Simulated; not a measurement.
# TeWS monolayer, Janus: optical mode 1 E to A' single part against strain, fitted and tested on a withheld row

System: TeWS monolayer, Janus, 1 W, 1 S and 1 Te in the cell.

Method: DFT PBEsol, scalar-relativistic, plane waves, PAW; PAW set soft_1. Settings shared by all rows: cutoff 420 eV, 9×9×1 k-mesh. The width is clamped, so the contraction across the strain that a free sheet shows is left out. These are harmonic frequencies at zero temperature: anharmonic shifts, linewidths and thermal expansion are left out. Spin-orbit coupling is left out, which can matter for the heavy elements here. The starting cell was built on a prototype and not taken from a measurement. The PAW files were made for PBE; the program adapts parts of them to the functional of the run, but their partial waves stay those of PBE, an approximation that was not tested in this session. Only the zone centre was solved, so an instability at another wavevector cannot show here.

Optical modes are counted from below at rest and tracked from member to member by their patterns, and modes that stay within 0.3 cm⁻¹ of each other stand once; the cell is clamped and the atoms are relaxed.

Results; the value marked ? is withheld:

```tsv
strain (%)	optical mode 1 E to A' single part (cm⁻¹)
-3	153.50
-2	153.52
-1	153.43
0	153.22
1	152.92
2	152.48
3	151.93
4	?
5	150.46
```

Q: Fit the rows given and predict the optical mode 1 E to A' single part at strain = 4 %.

**Law.** A mode that keeps its pattern shifts smoothly with strain, linearly at first; a cubic holds the slope and its change. In symbols, ω = c0 + c1 x + c2 x² + c3 x³, x in %, with optical mode 1 E to A' single part in cm⁻¹.

**Fit.** Least squares on 8 rows gives c0 = 153.227, c1 = -0.25735, c2 = -0.056857 and c3 = -4.7581e-4.

```tsv
strain (%)	computed	fit	computed − fit
-3	153.50	153.500	0.000
-2	153.52	153.518	0.002
-1	153.43	153.428	0.002
0	153.22	153.227	-0.007
1	152.92	152.912	0.008
2	152.48	152.481	-0.001
3	151.93	151.930	0.000
5	150.46	150.459	0.001
```

At zero strain the mode shifts by -0.257 cm⁻¹, or -0.168 %, for each percent of strain.

**Prediction.** At strain = 4 % the law predicts 151.257 cm⁻¹. The computed value is 151.26 cm⁻¹, within one unit of its last digit of the prediction. The row lies between fitted rows, so this is an interpolation. The miss is of the size of the rounding of the printed values.

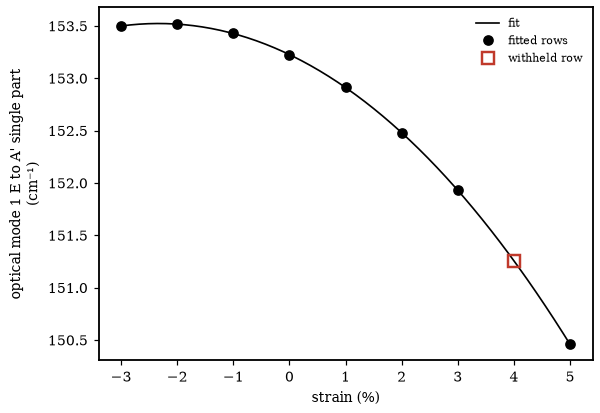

The rows, the fitted law and the withheld row.

Measured cost of this study's runs, whether or not they are used above (PBEsol, TeWS, 3 atoms, k-mesh 9×9×1, cutoff 420 eV), all on 4 threads of Arm Neoverse V2, shared host:

| run | runs | wall time |
| --- | --- | --- |
| cell relaxation | 3 | 8.8 to 15 s each |
| DFPT phonons | 9 | 32 to 44 s each |
| relaxation of atoms | 8 | 19 to 21 s each |

[Logs are printed without paths, hosts, clocks, repeated set-up lines and the standing remarks that a program may print on its own settings, such as how far it seeks lower states.]

[Hosts, paths, dates, database ids (printed as entryN), source tags and the programs' standing remarks are cut or masked in the printed files.]
